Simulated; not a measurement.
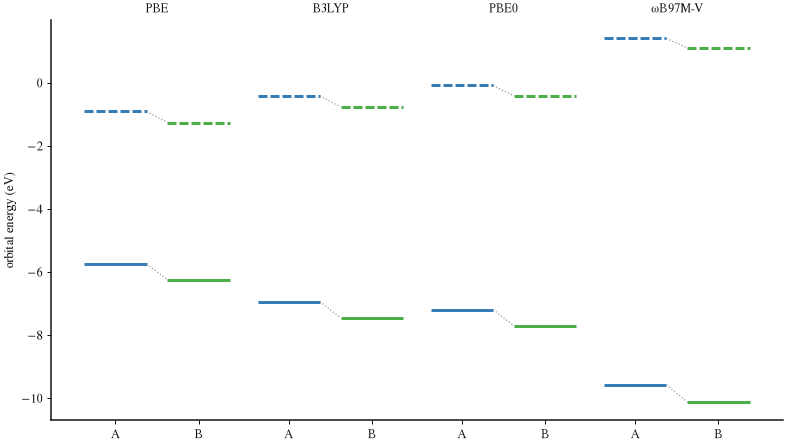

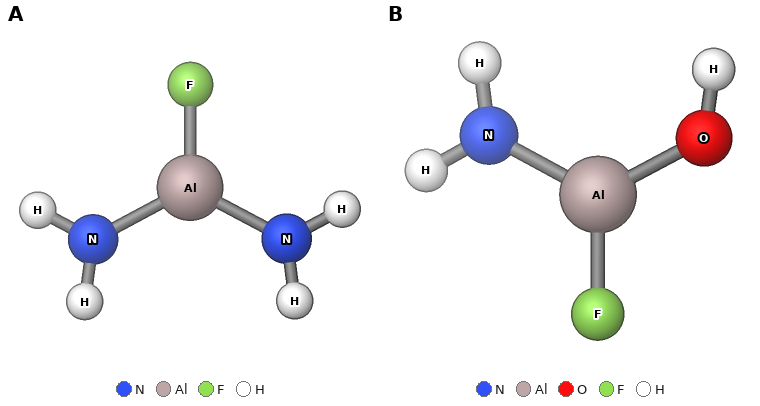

One change: A, AlN₂H₄F (SMILES [NH2][Al]([NH2])[F]), becomes B, AlNH₃OF (SMILES [NH2][Al]([OH])[F]). NH₂ on Al is replaced by OH. HOMO (solid) and LUMO (dashed) computed in def2-TZVPP at PBE0-D4/def2-TZVP geometries, both minima by their frequencies, gas phase. Empty levels above zero depend strongly on the basis.

**What does the change do to HOMO and LUMO?**

PBE: the HOMO falls by 0.49 eV, the LUMO falls by 0.36 eV, and the separation goes from 4.84 to 4.98 eV. B3LYP: the HOMO falls by 0.52 eV, the LUMO falls by 0.35 eV, and the separation goes from 6.53 to 6.69 eV. PBE0: the HOMO falls by 0.52 eV, the LUMO falls by 0.33 eV, and the separation goes from 7.11 to 7.29 eV. ωB97M-V: the HOMO falls by 0.54 eV, the LUMO falls by 0.29 eV, and the separation goes from 10.98 to 11.23 eV.

**Do the functionals agree on the effect?**

They agree on the direction for both levels; the HOMO shift lies between −0.54 and −0.49 eV and the LUMO shift between −0.36 and −0.29 eV, while the separations themselves differ by up to 6.3 eV between functionals.
